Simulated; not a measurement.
**BF$_{2}$GeH$_{3}$: density, localisation and related maps**

Input file:

```
crystal:
  periodic: [false, false, false]
  atoms:
    - { symbol: B, position_ang: [-0.90847, 0.94807, 0.03161] }
    - { symbol: Ge, position_ang: [0.62633, -0.37057, -0.11627] }
    - { symbol: F, position_ang: [0.94283, -1.02531, 1.48495] }
    - { symbol: F, position_ang: [0.01552, -1.83141, -0.88445] }
    - { symbol: H, position_ang: [-1.69925, 1.00475, -0.81843] }
    - { symbol: H, position_ang: [-1.00885, 1.60769, 0.9828] }
    - { symbol: H, position_ang: [2.03189, -0.33322, -0.68022] }
basis:
  gaussian: { orbitals: def2-SVP }
hamiltonian:
  xc: pbe
  dispersion: d4
relax:
  f_tol: 0.02
  max_steps: 50
output:
  orbitals: {}
```

Launched as:

```sh
dft run input.yaml --threads 2 --pin off --max-ram 3072MiB --backend cpu --events-out ev --progress --plain --runs-dir out
```

The fields are those of the relaxed geometry.

Level of theory: RKS PBE-D4/def2-SVP.

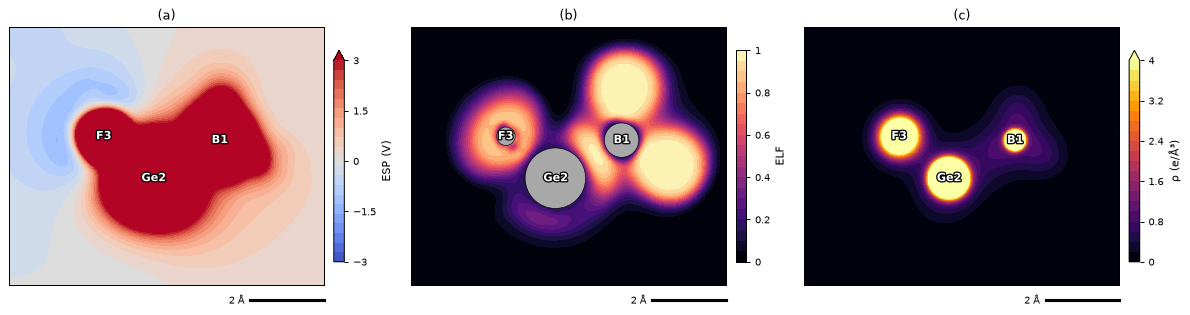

Figure 1. (a) electrostatic potential; (b) ELF; (c) electron density on the plane of atoms B1, Ge2 and F3. Grey discs cover the atomic cores in the ELF map.

**What does the map show?**

- Atoms in the plane: B, Ge and F.
- Ge–F (1.76 Å): the density is about 0.88 e/Å³ at the midpoint; the ELF peaks at about 0.80 in the valence shell of F, 0.6 Å from its nucleus, and is about 0.25 at the midpoint.
- Ge–B (2.07 Å): the density is about 0.77 e/Å³ at the midpoint; the ELF peaks at about 0.95 between the atoms; a covalent bond.
- The ELF also peaks beside F3, away from the bonds: lone-pair regions.
- In this plane, outside the dense part of the molecule, the potential is most negative (−1.3 V) near F3 and F4.

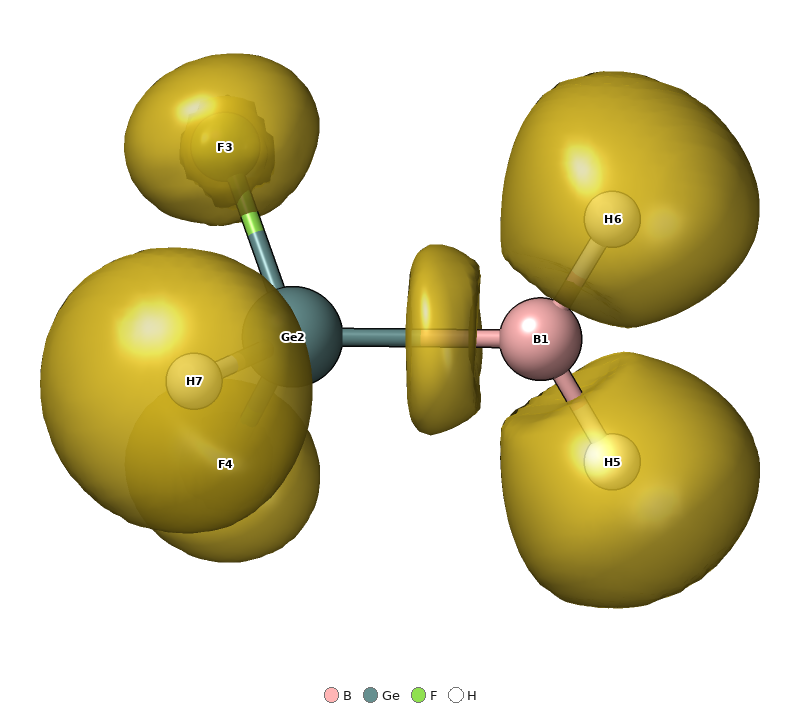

Figure 2. Isosurface of the ELF at 0.75 (yellow), seen at a tilt. Only the valence region is drawn (cores and ρ < 0.01 e/Å³ removed).

**Where are the electrons localised?**

The surface consists of one region between bonded B–Ge atoms (shared pairs), three regions around hydrogen nuclei and two regions wrapped around F (the valence shell of each).

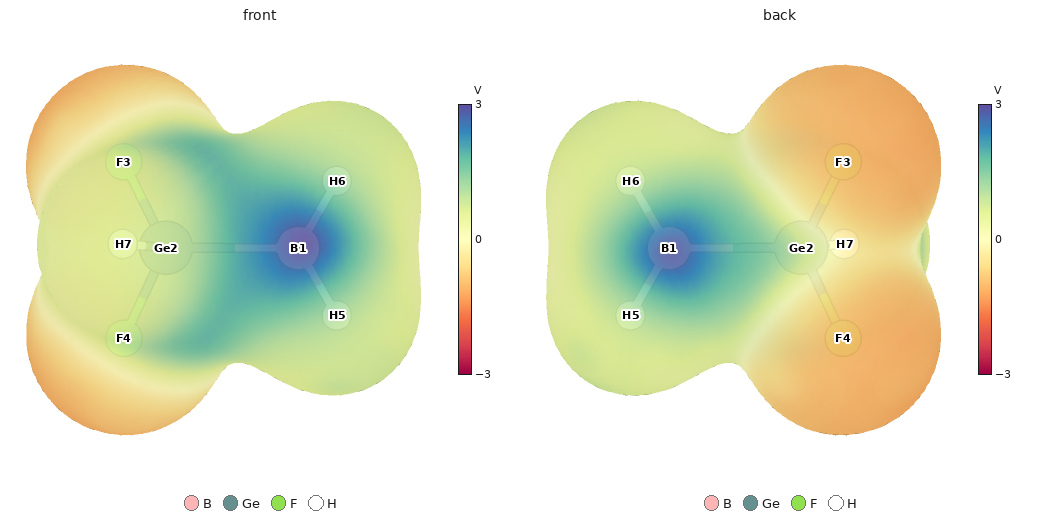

Figure 3. The molecular electrostatic potential painted on the density surface at 0.002 e/bohr³, seen from the front and from behind; red is negative and blue positive.

**Describe the electrostatic potential map.**

The most negative region (about −1.2 V, or −28 kcal/mol for a unit charge) lies over F3 and F4, the most positive (about +2.7 V, or +62 kcal/mol for a unit charge) over B1.

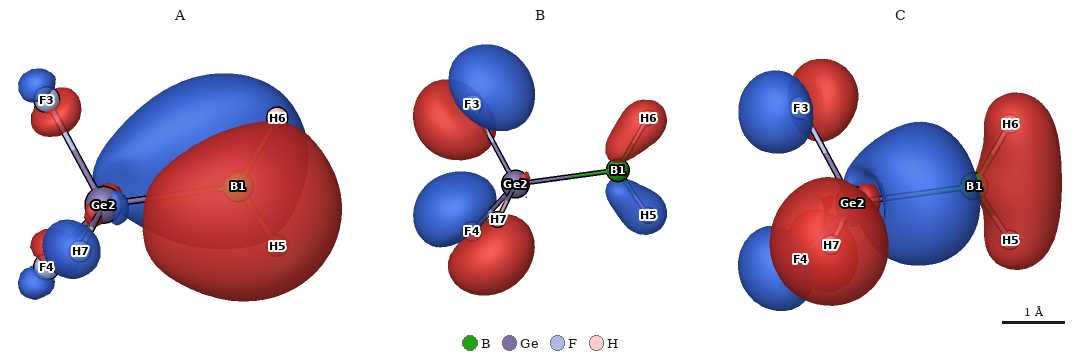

Figure 4. Three frontier orbitals at ±0.1 Å⁻³ᐟ² (blue and red are the two phases), in no order.

**Order the three orbitals by energy and name them.**

B is the HOMO−1 (−8.62 eV). By Hirshfeld shares it lies mainly on F4 (about 45 %) and F3 (about 45 %); largely a combination of lone pairs on F4 and F3. C is the HOMO (−7.44 eV). It lies mainly on B1 (about 25 %), Ge2 (about 25 %), F3 (about 15 %), F4 (about 15 %) and H7 (about 15 %). A is the LUMO (−4.29 eV). By Hirshfeld shares it lies mainly on B1 (about 65 %), Ge2 (about 15 %), H6 (about 5 %) and H5 (about 5 %).

**What is the HOMO–LUMO gap?**

3.15 eV between the orbital energies.

The PBE-D4/def2-SVP relaxation behind this (7 atoms in its input) needed 9.4 s of wall time on 2 threads of Arm Neoverse V1, with a peak memory of 0.12 GiB. The host was shared, and the program was a development build.
